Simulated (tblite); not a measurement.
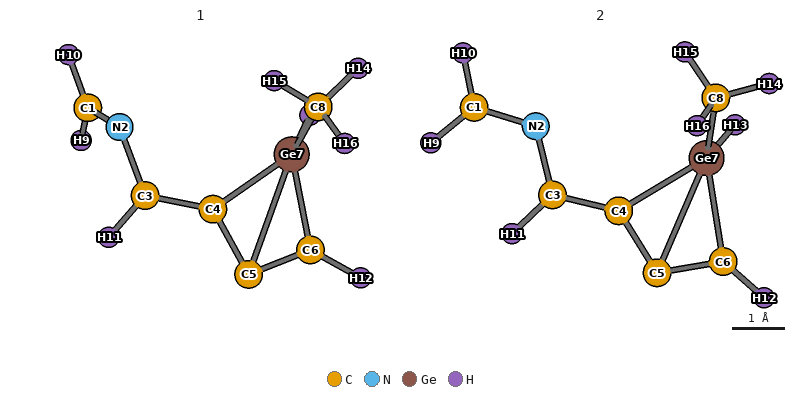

Two geometries of C6H8GeN (multiplicity 2), drawn at one scale. One is the start of a relaxation, the other its converged end. A ball-and-stick model, seen at a tilt.

Method: GFN2-xTB geometry optimisation, gas phase (tblite 0.8.0). 

Question: Which geometry has the lower energy?

Answer: Structure 2 is the relaxed one. The atom that moves furthest after the best rigid fit is H9 (1.47 Å). By element the largest moves are H 1.47 Å, N 0.64 Å, C 0.51 Å, Ge 0.30 Å. Some distances before and after: C6–Ge7 1.891 → 2.038 Å, C4–Ge7 1.865 → 2.008 Å, Ge7–C8 1.927 → 2.014 Å, N2–C3 1.420 → 1.374 Å. Bond angles that change, for instance: C4–C5–C6 97.2° → 112.7°, C5–C6–Ge7 100.5° → 90.0°, Ge7–C6–H12 130.2° → 140.4°. Among other motions, torsion angles change about N2–C3 by about 70°, Ge7–C8 by about 35°. The energy falls by 1.240 eV in 127 geometry steps.

Time and hardware: the GFN2-xTB geometry optimisation behind this (16 atoms in its input) took 0.76 s of wall time on one thread of Arm Neoverse V2, with a peak memory of 0.18 GiB. The host was shared with other jobs, which can slow a run.
